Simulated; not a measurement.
# YC3 (built on the sites of a database entry of InC3): a soft mode frozen in

Wanted: the energy along a soft mode of YC3 (built on the sites of a database entry of InC3) and the structure at the end.

Calculated with an electronic-structure code; DFT PBEsol, scalar-relativistic, plane waves, PAW.

The structure was built from a prototype and need not be the compound's stable phase.

## 1. Starting point

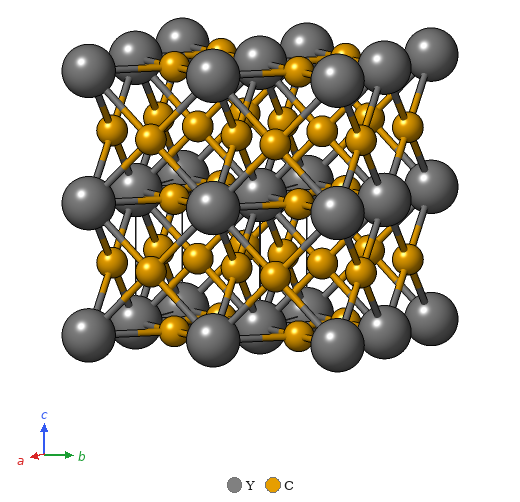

The cell as given, slightly off an axis (yttrium grey, carbon orange). 2×2×2 cells are drawn. Some periodic images of atoms are drawn too.

## 2. The dispersion

The cell comes from relaxations at this level that are not shown. Stability and thermal properties need the whole zone. Linear response on a 2×2×2 q mesh gives force constants as far as a supercell of that size would.

input.yaml reads:

```yaml
crystal:
  lattice:
    - [3.4934150787, 0.0, 0.0]
    - [0.0, 3.4934150787, 0.0]
    - [0.0, 0.0, 3.4934150787]
  atoms:
    - { symbol: "Y", position: [0.0, 0.0, 0.0] }
    - { symbol: C, position: [0.0, 0.5, 0.5] }
    - { symbol: C, position: [0.5, 0.0, 0.5] }
    - { symbol: C, position: [0.5, 0.5, 0.0] }
kpoints:
  mp_grid: { grid: [10, 10, 10] }
hamiltonian:
  xc: pbesol
scf:
  occupations: { method: methfessel_paxton, width: 0.15 }
output:
  eigenvalues: true
phonons:
  method: dfpt
  qmesh: [2, 2, 2]
  temperatures: { t_max: 1000, t_step: 50 }
  qpath:
    path:
      - [[0.0, 0.0, 0.0], [0.0, 0.5, 0.0], [0.5, 0.5, 0.0], [0.0, 0.0, 0.0], [0.5, 0.5, 0.5], [0.0, 0.5, 0.0]]
      - [[0.5, 0.5, 0.5], [0.5, 0.5, 0.0]]
    npoints: 10
```

Launch:

```
> dft run input.yaml --threads 8 --pin off --max-ram 14336MiB --backend cpu --events-out ev --progress --plain --runs-dir out
```

Numbers of over 12 decimals in the logs are rounded to 6 here.

The log of the run:

```text
Engine: dft, x86_64-unknown-linux-gnu
Pseudopotentials: kind: paw
Pseudopotential: Y, paw, valence charge 11, recommended cutoff 420 eV (normal), Y.paw
Pseudopotential: C, paw, valence charge 4, recommended cutoff 420 eV (normal), C.paw
Functional definition: PBEsol
  exchange = pbesol_x
  correlation = pbesol_c
Crystal: 4 atoms, lattice volume = 42.633 Å³
Basis set: ecut = 420 eV, 847 PW (Γ), exchange–correlation on 48×48×48 points (8 copies of the dense FFT grid, shifted against one another)
Bands: 16, of which v1, the nominal top of the filled ones, is band 12 counted from 1 (11 counted from 0)
Symmetry: 48 space group operations
k-points: 56 of 1000
Non-local potential: Y, projectors of the file, l = 0: 3, l = 1: 2, l = 2: 2, l = 3: 1
Non-local potential: C, projectors of the file, l = 0: 2, l = 1: 2, l = 2: 1
PAW form: soft (Blöchl's): semilocal exchange-correlation on the pseudo side does not see the compensation charge
PAW frozen core: Y, regenerated for the run's functional, and the local potential with it (the file was generated under x = pbe(κ = 0.804, μ = 0.219515), c = pbe(β = 0.066725))
PAW frozen core: C, regenerated for the run's functional, and the local potential with it (the file was generated under x = pbe(κ = 0.804, μ = 0.219515), c = pbe(β = 0.066725))
PAW one-centre angular grid: Y, 590 points (default); XC on 64 Gauss nodes
PAW one-centre angular grid: C, 110 points (default); XC on 64 Gauss nodes
Initial density: superposition of atomic densities (neutral atoms: chi_scale 0, normalization atom), corrected by the library's trained network
Initial wavefunctions: pseudopotential atomic-orbital guess
Functional: x = pbesol(κ = 0.804, μ = 0.123457), c = pbesol(β = 0.046)
SCF iter   1: F=—  HF=-4527.045788 eV  |F-HF|=—  |Δ(HF+E_count)|=         —  Δρ=7.04e-3  dr2=1.61e-2  ethr=1.77e-3  ⟨swp⟩=5.4  Hψ=4137  notcnv=0
preconditioner: auto → none  [insulator: Δε(μ)=0.099 eV  Ē_g=12.029 eV  σ=0.150 eV  W_gap=0.52  n_scr=6 (ndim 8)  ℏωp=26.1 eV  f_vac=0.000  D(μ)=1.20/eV (n_scr^D=6)  ε∞_Penn≈5.7]
SCF iter   2: F=—  HF=-4527.038822 eV  |F-HF|=—  |Δ(HF+E_count)|=   6.97e-3  S|Δr|=    0.00e0  Δρ=1.96e-3  dr2=1.09e-3  ethr=6.98e-5  ⟨swp⟩=2.5  Hψ=1782  notcnv=0
SCF iter   3: F=—  HF=-4527.038578 eV  |F-HF|=—  |Δ(HF+E_count)|=   2.45e-4  S|Δr|=    0.00e0  Δρ=4.05e-4  dr2=4.40e-5  ethr=4.75e-6  ⟨swp⟩=2.3  Hψ=1260  notcnv=0
SCF iter   4: F=—  HF=-4527.038581 eV  |F-HF|=—  |Δ(HF+E_count)|=   3.59e-6  S|Δr|=    0.00e0  Δρ=1.49e-4  dr2=2.63e-6  ethr=1.91e-7  ⟨swp⟩=2.1  Hψ=1270  notcnv=0
SCF iter   5: F=—  HF=-4527.038589 eV  |F-HF|=—  |Δ(HF+E_count)|=   7.52e-6  S|Δr|=    0.00e0  Δρ=1.37e-5  dr2=6.52e-8  ethr=1.14e-8  ⟨swp⟩=2.4  Hψ=1561  notcnv=0
SCF iter   6: F=—  HF=-4527.038589 eV  |F-HF|=—  |Δ(HF+E_count)|=   2.78e-8  S|Δr|=    0.00e0  Δρ=4.18e-6  dr2=2.85e-9  ethr=2.83e-10  ⟨swp⟩=2.1  Hψ=1491  notcnv=0
SCF iter   7: F=—  HF=-4527.038589 eV  |F-HF|=—  |Δ(HF+E_count)|=  8.39e-10  S|Δr|=    0.00e0  Δρ=4.57e-7  dr2=6.71e-11  ethr=1.24e-11  ⟨swp⟩=2.1  Hψ=1508  notcnv=0
SCF iter   8: F=-4527.038589 eV  HF=-4527.038589 eV  |F-HF|=0.00e0  |Δ(HF+E_count)|=  1.09e-11  S|Δr|=    0.00e0  Δρ=4.08e-8  dr2=4.57e-13  ethr=1.00e-12  ⟨swp⟩=5.8  Hψ=3672  notcnv=0
SCF 1 converged in 8 iterations: F = -4527.038589 eV  dr2 = 4.57e-13
  greatest PAW one-centre occupation: 0.993 electrons in one spin orbital (limit 2), on the Y atom at site 0 (counted from 0), in its partial waves of l = 0
phonons: the bands overlap, so this run is a metal and interpolates without the dipole-dipole term. If the crystal is really an insulator or semiconductor, its LO-TO splitting is missing
NSCF: frozen V_eff on 56 k-points
NSCF: frozen V_eff on 216 k-points
DFPT response loops at q = (0, 0, 0) (fractional): preconditioner auto → Kerker (q_TF=auto, 2.462 Å⁻¹) (partly filled bands, converged f_vac=0.000); β = 1.00, the filter's whole step (`scf.mixing.beta` (0.50) is not read by the response loops under this deck's `scf.mixing.preconditioner`; to damp them name `kerker` or `kerker_dos`, under which they read `scf.mixing.beta`, and type it under 1.00, their step now; both keys bind the ground state too); Broyden in place of MSR1
NSCF: frozen V_eff on 432 k-points
DFPT response loops at q = (0, 0, -0.5) (fractional): mixed as the last ones told, above
NSCF: frozen V_eff on 432 k-points
DFPT response loops at q = (0, -0.5, -0.5) (fractional): mixed as the last ones told, above
NSCF: frozen V_eff on 432 k-points
DFPT response loops at q = (-0.5, -0.5, -0.5) (fractional): mixed as the last ones told, above
SCF converged after 8 iterations
Stability not checked: this state was not tested for a lower state beside it, because cold or Methfessel-Paxton smearing, or corrected tetrahedra, fill the levels in a way that the test cannot read (fill_not_monotonic; see scf.lower_state_search)
Free energy (F): -4527.038589 eV
Harris-Foulkes:  -4527.038589 eV  (|F-HF|=0.00e0)
Internal energy: -4527.041685 eV  (E = F + TS)
E sigma→0 (E₀):  -4527.039363 eV
Entropy (-TS):   0.003096 eV (0.774 meV/atom)
Fermi energy:    11.665295 eV
--- Per-component energies (eV) ---
  E_band       = -15.828371
  E_kinetic    = 548.342560
  E_local      = -589.548519  (includes V_loc(G=0)·N_el)
  E_nonlocal   = 135.624951
  E_hartree    = 165.593685
  E_xc         = -311.977070
  E_vxc        = -372.459155  (∫ρ·V_xc dr)
  E_paw        = -3054.846313  (= ΣΔE_a)
  E_vpaw       = -68.975602  (= ΣTr[D̂ρ^β])
  E_aug_tail   = 0.000010  (compensation charges beyond the density's cutoff)
  E_ewald      = -1420.443062
  E_core_change = 0.212074  (= ΣΔE_core)
  E_smearing   = 0.003096  (= −TS)
  E_closure    = 0.000000  (closes the sum)
  Σ components = -4527.038589   (vs F -4527.038589, Δ=0.00e0)
--- Band table (eV; the first three rows and the last of 56) ---
  k-point 0: bands = [... 8 lower, 8.5877, 8.5877, 12.5263, 12.5263, 12.5263, 16.0134, 16.0134, 16.0134]
  k-point 1: bands = [... 8 lower, 8.5536, 8.7792, 11.9845, 12.2587, 12.2587, 15.7425, 15.8739, 15.8739]
  k-point 2: bands = [... 8 lower, 8.4370, 9.3371, 10.9354, 11.8157, 11.8157, 15.2127, 15.5059, 15.5059]
  k-point 55: bands = [... 8 lower, 8.7519, 8.7519, 8.7519, 15.4956, 15.4956, 15.4956, 16.2234, 16.2234]
--- Phonons (Γ-DFPT): 3 representative perturbations + reference (Σ response iterations 9) ---
  ASR residual: 5.276e-5 → 0.000e0 eV/Å²; symmetrization residual: 2.754e-6 eV/Å²
  ASR residual per site (eV/Å²): 5.28e-5 3.97e-6 3.97e-6 3.97e-6
  Γ frequencies (cm⁻¹): -517.49 -517.49 -517.49 0.00 0.00 0.00 386.91 386.91 386.91 448.27 448.27 448.27
--- Phonons (arbitrary-q DFPT): 4 irreducible q on the 2×2×2 mesh ---
  q = [0.0000, 0.0000, 0.0000] (star 1, of the zone-centre solve; hermiticity 3.59e-7, symmetrization 8.11e-14): -517.49 -517.49 -517.49 -0.00 -0.00 0.00 386.91 386.91 386.91 448.27 448.27 448.27
  q = [0.0000, 0.0000, -0.5000] (star 3, 7 solved perturbations in 1332 linear systems a pass and spin channel, the states on 216 of 1000 k-point pairs; hermiticity 2.54e-7, symmetrization 8.61e-9): -517.85 -517.85 -322.34 120.31 120.31 226.66 343.63 343.63 393.34 407.50 422.75 422.75
  q = [0.0000, -0.5000, -0.5000] (star 3, 7 solved perturbations in 1332 linear systems a pass and spin channel, the states on 216 of 1000 k-point pairs; hermiticity 2.19e-7, symmetrization 5.35e-9): -424.39 -334.22 -277.06 113.05 150.08 150.08 188.60 372.32 372.32 454.66 454.66 477.73
  q = [-0.5000, -0.5000, -0.5000] (star 1, 3 solved perturbations in 468 linear systems a pass and spin channel, the states on 216 of 1000 k-point pairs; hermiticity 3.10e-7, symmetrization 1.09e-11): -797.80 -286.58 -286.58 -286.58 -243.27 -243.27 363.26 363.26 363.26 473.89 473.89 473.89
  sum rule: each row above includes the acoustic sum rule's correction from the zone centre's row sums; it moved no ω² by more than (0.40 cm⁻¹)²
  mesh force constants: q→R imaginary residual 1.64e-17; ASR residual 5.276e-5 → 0.000e0 eV/Å²; symmetrization residual 5.329e-15 eV/Å²
  interpolated dispersion: 62 rows × 12 modes
  density of states and harmonic sums: on the 18×18×18 q-mesh, interpolated from the force constants of a 2×2×2 supercell (no non-analytic term)
  largest difference from the sums on the solved wave vectors: F 1.66e-2 eV, S 2.50e-5 and C_V 1.41e-5 eV/K
  zero-point energy: 0.165362 eV/cell   skipped modes (ω ≤ 0): 857, of them read as no rigid motion or as one in doubt: 854 (3.849e0 modes/cell left out, lowest -797.80 cm⁻¹)   left out of the sums: 3.21e-1 of the cell's modes: C_V's classical limit lies that fraction below 3 k_B per atom; for a crystal, a wire or a layer, F and S can be off by more, and a phonons.interpolated_qmesh denser along its periods is the remedy for the sampling
```

It took 16 s on 8 threads of Intel Xeon 6975P-C (Granite Rapids), shared host; peak memory 0.79 GiB.

Numbers from this step:

```yaml
volume_per_atom: 10.66 Å³
gap_on_the_k_mesh: 0 eV
sum_rule_residual_before_enforcement: 5.28e-5 eV/Å²
lowest_frequency_on_the_path: -797.8 cm⁻¹
point_group: m-3m
highest_frequency_on_the_path_or_at_a_solved_wavevector: 478.7 cm⁻¹
highest_optical_mode_at_the_zone_centre_no_lo_to_term: 448.3 cm⁻¹
lowest_optical_zone_centre_mode: -517.5 cm⁻¹
lowest_mode_on_the_q_mesh_acoustic_modes_at_gamma_apart: -797.8 cm⁻¹
```

Frequencies (cm⁻¹) solved at each irreducible wavevector; negative means imaginary. Frequencies by wavevector, by row:

| q in reciprocal lattice units | star | mode 1 | mode 2 | mode 3 | mode 4 | mode 10 | mode 11 | mode 12 |
| --- | --- | --- | --- | --- | --- | --- | --- | --- |
| 0 0 0 | 1 | -517.5 | -517.5 | -517.5 | 0 | 448.3 | 448.3 | 448.3 |
| 0 0 -0.5 | 3 | -517.9 | -517.9 | -322.3 | 120.3 | 407.5 | 422.8 | 422.8 |
| 0 -0.5 -0.5 | 3 | -424.4 | -334.2 | -277.1 | 113 | 454.7 | 454.7 | 477.7 |
| -0.5 -0.5 -0.5 | 1 | -797.8 | -286.6 | -286.6 | -286.6 | 473.9 | 473.9 | 473.9 |

Interpolated from a 2×2×2 q mesh, rough between the solved points. Phonon branches along the path, in cm⁻¹:

| point | branch 1 | branch 2 | branch 3 | branch 4 | branch 9 | branch 10 | branch 11 | branch 12 |
| --- | --- | --- | --- | --- | --- | --- | --- | --- |
| Γ | -518 | -518 | -518 | 0 | 387 | 448 | 448 | 448 |
| X | -518 | -518 | -322 | 120 | 393 | 408 | 423 | 423 |
| M | -424 | -334 | -277 | 113 | 372 | 455 | 455 | 478 |
| Γ | -518 | -518 | -518 | 0 | 387 | 448 | 448 | 448 |
| R | -798 | -287 | -287 | -287 | 363 | 474 | 474 | 474 |
| X | -518 | -518 | -322 | 120 | 393 | 408 | 423 | 423 |
| jump to R | -798 | -287 | -287 | -287 | 363 | 474 | 474 | 474 |
| M | -424 | -334 | -277 | 113 | 372 | 455 | 455 | 478 |

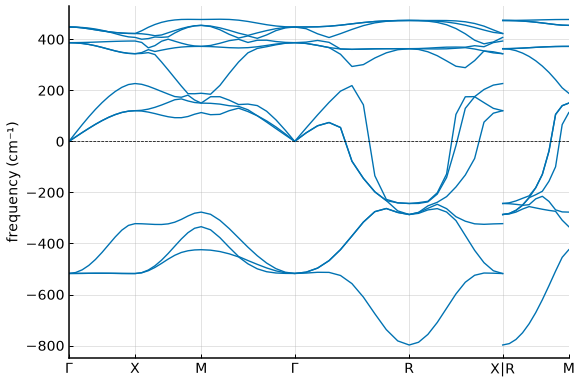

Phonon branches along the path.

Symmetry leaves 4 wavevectors to solve. The lowest mode among them, the acoustic zeros apart, lies at q = (-0.5, -0.5, -0.5) and is imaginary, 797.8i cm⁻¹, so the energy falls along it.

## 3. The mode frozen in, largest atomic shift 0 Å

The mode followed lies at q = (0, 0, -0.5) with frequency 517.8i cm⁻¹ and is 2-fold degenerate, one of the unstable modes though not the softest. At small amplitude the distorted cell has space group no. 11 by a symmetry search on the positions. The undistorted cell that holds it gives the zero of energy on the same k mesh.

System of this step: YC3 (built on the sites of a database entry of InC3). Symmetry: Pm-3m, No. 221, cubic system. Conventional cell: a = 3.493 Å, b = 3.493 Å, c = 3.493 Å, α = 90.00°, β = 90.00°, γ = 90.00°. Y has 12 C at 2.47 Å nearest. C has 4 Y at 2.47 Å and 8 C at 2.47 Å nearest. Nearest to C lie 8 C at 2.47 Å and 4 Y at 2.47 Å. Farther neighbours are not listed.

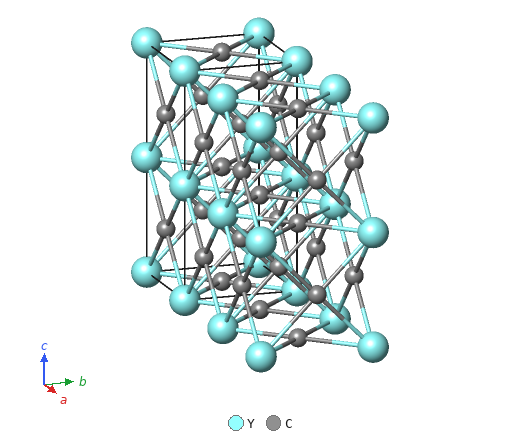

The cell of this step (yttrium teal, carbon grey). 3×1×1 cells are drawn. Some periodic images of atoms are drawn too.

input.yaml reads:

```yaml
crystal:
  lattice:
    - [3.4934150787, 0.0, 0.0]
    - [0.0, 3.4934150787, 0.0]
    - [0.0, 0.0, 6.9868301574]
  atoms:
    - { symbol: "Y", position: [0.0, 0.0, 0.0] }
    - { symbol: "Y", position: [0.0, 0.0, 0.5] }
    - { symbol: C, position: [0.0, 0.5, 0.25] }
    - { symbol: C, position: [0.0, 0.5, 0.75] }
    - { symbol: C, position: [0.5, 0.0, 0.25] }
    - { symbol: C, position: [0.5, 0.0, 0.75] }
    - { symbol: C, position: [0.5, 0.5, 0.0] }
    - { symbol: C, position: [0.5, 0.5, 0.5] }
kpoints:
  mp_grid: { grid: [8, 8, 4] }
hamiltonian:
  xc: pbesol
scf:
  occupations: { method: methfessel_paxton, width: 0.15 }
output:
  forces: true
  stress: true
  eigenvalues: true
```

The log of the run:

```text
[...]
Crystal: 8 atoms, lattice volume = 85.267 Å³
Basis set: ecut = 420 eV, 1667 PW (Γ), exchange–correlation on 48×48×96 points (8 copies of the dense FFT grid, shifted against one another)
Bands: 31, of which v1, the nominal top of the filled ones, is band 23 counted from 1 (22 counted from 0)
Symmetry: 32 space group operations
[...]
k-points: 45 of 256
[...]
k-point 0: bands = [... 19 lower, 8.8036, 11.5269, 11.5269, 12.0000, 12.5257, 12.5257, 12.5257, 12.8116, ... 4 higher]
  k-point 1: bands = [... 19 lower, 9.2748, 10.9552, 11.5144, 11.5144, 11.7386, 12.1425, 12.1425, 13.7845, ... 4 higher]
  k-point 2: bands = [... 19 lower, 9.7364, 10.3975, 10.3975, 11.6571, 11.6571, 11.6571, 11.6571, 14.8622, ... 4 higher]
  k-point 44: bands = [... 19 lower, 8.9705, 8.9705, 8.9705, 13.9026, 13.9026, 13.9026, 13.9026, 14.6228, ... 4 higher]
[key lines of the parts left out:]
SCF converged after 5 iterations
Free energy (F): -9054.062102 eV
Fermi energy:    11.628474 eV
P = ⅓ Tr σ = 0.1574 GPa (1.574 kbar)
```

Wall time 0.5 s (8 threads); peak memory 0.53 GiB.

This step gave:

- pressure: 0.1574 GPa
- energy from the undistorted cell: 0 meV/atom

The run ends at a pressure of 0.16 GPa.

## 4. The mode frozen in, largest atomic shift 0.6 Å

The atoms are moved along the unstable eigenvector, the largest shift by 0.6 Å, with the cell fixed.

input.yaml, the sections that differ from step 3:

```yaml
crystal:
  lattice:
    - [3.4934150787, 0.0, 0.0]
    - [0.0, 3.4934150787, 0.0]
    - [0.0, 0.0, 6.9868301574]
  atoms:
    - { symbol: "Y", position: [0.0, 0.0, 0.0] }
    - { symbol: "Y", position: [0.0, 0.0, 0.5] }
    - { symbol: C, position: [-0.1702177192, 0.4770963622, 0.25] }
    - { symbol: C, position: [0.1702177192, 0.5229036378, 0.75] }
    - { symbol: C, position: [0.5591488325, 0.0659117826, 0.25] }
    - { symbol: C, position: [0.4408511675, -0.0659117826, 0.75] }
    - { symbol: C, position: [0.5, 0.5, 0.0] }
    - { symbol: C, position: [0.5, 0.5, 0.5] }
# kpoints, hamiltonian, scf, output: as in step 3
```

The log of the run:

```text
[...]
Crystal: 8 atoms, lattice volume = 85.267 Å³
Basis set: ecut = 420 eV, 1667 PW (Γ), exchange–correlation on 48×48×96 points (8 copies of the dense FFT grid, shifted against one another)
Bands: 31, of which v1, the nominal top of the filled ones, is band 23 counted from 1 (22 counted from 0)
Symmetry: 4 space group operations
[...]
k-points: 102 of 256
[...]
k-point 0: bands = [... 19 lower, 10.1292, 10.3742, 11.0672, 11.5401, 11.7244, 11.7530, 12.4566, 13.4860, ... 4 higher]
  k-point 1: bands = [... 19 lower, 9.6963, 10.4612, 11.1484, 11.7451, 12.1726, 12.1967, 12.5028, 13.0453, ... 4 higher]
  k-point 2: bands = [... 19 lower, 9.6737, 11.1314, 11.1314, 11.9331, 11.9331, 12.4849, 12.4849, 12.9542, ... 4 higher]
  k-point 101: bands = [... 19 lower, 9.1675, 9.5123, 9.5123, 13.4686, 13.4686, 14.1374, 14.1374, 15.1381, ... 4 higher]
[key lines of the parts left out:]
SCF converged after 7 iterations
Free energy (F): -9057.209689 eV
Fermi energy:    11.689887 eV
P = ⅓ Tr σ = -2.3339 GPa (-23.339 kbar)
```

It took 1 s on 8 threads; peak memory 0.64 GiB; 6.5 s of CPU time.

Numbers from this step:

* pressure: -2.334 GPa
* energy from the undistorted cell: -393.5 meV/atom

The energy, extrapolated to zero smearing, is -393.50 meV/atom against the undistorted cell.

The run ends at a pressure of -2.33 GPa, with forces up to 3.7 eV/Å.

## 5. Energy along the mode, all amplitudes (two of the runs are shown above)

An imaginary frequency means negative curvature, so the energy should fall and then rise again as anharmonic terms take over.

Numbers from this step:

- depth at the lowest point sampled: 393.5 meV/atom
- largest atomic shift at that point: 0.6 Å

The energy from the parent by largest atomic shift:

| largest atomic shift (Å) | energy from the parent (meV/atom) |
| --- | --- |
| 0.000 | 0 |
| 0.040 | -2.92 |
| 0.080 | -11.0 |
| 0.140 | -31.3 |
| 0.220 | -71.3 |
| 0.320 | -138 |
| 0.450 | -247 |
| 0.600 | -394 |

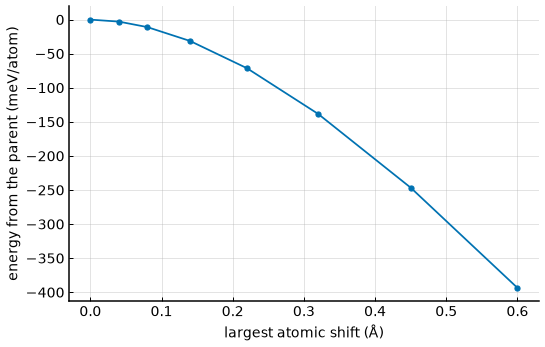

Energy from the parent against largest atomic shift.

Displacement at unit largest shift by atom:

| atom | x (Å) | y (Å) | z (Å) | size |
| --- | --- | --- | --- | --- |
| Y1 | 0.000 | 0.000 | 0.000 | 0.000 |
| Y2 | 0.000 | 0.000 | 0.000 | 0.000 |
| C3 | -0.991 | -0.133 | 0.000 | 1.000 |
| C4 | 0.991 | 0.133 | 0.000 | 1.000 |
| C5 | 0.344 | 0.384 | 0.000 | 0.516 |
| C6 | -0.344 | -0.384 | 0.000 | 0.516 |
| C7 | 0.000 | 0.000 | 0.000 | 0.000 |
| C8 | 0.000 | 0.000 | 0.000 | 0.000 |

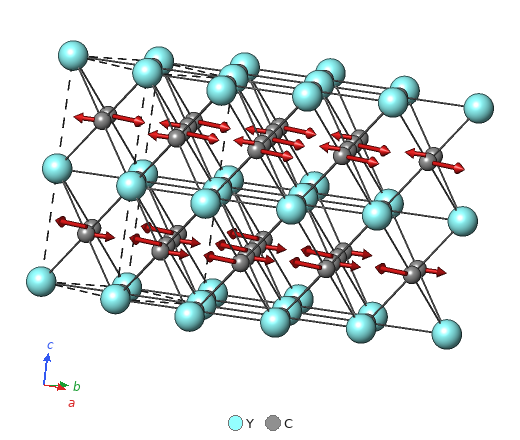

Displacement at unit largest shift as arrows, the longest 1.000 Å. 2×3×1 cells are drawn. Some periodic images of atoms are drawn too.

The lowest of the steps tried is the last one, at 0.6 Å, 394 meV/atom below the parent; the bottom of the well need not coincide with a step.

(Continued in part 2 of 3.)

[Logs are printed without paths, hosts, clocks, repeated set-up lines and the standing remarks that a program may print on its own settings, such as how far it seeks lower states.]

[Hosts, paths, dates, database ids (printed as entryN), source tags and the programs' standing remarks are cut or masked in the printed files.]
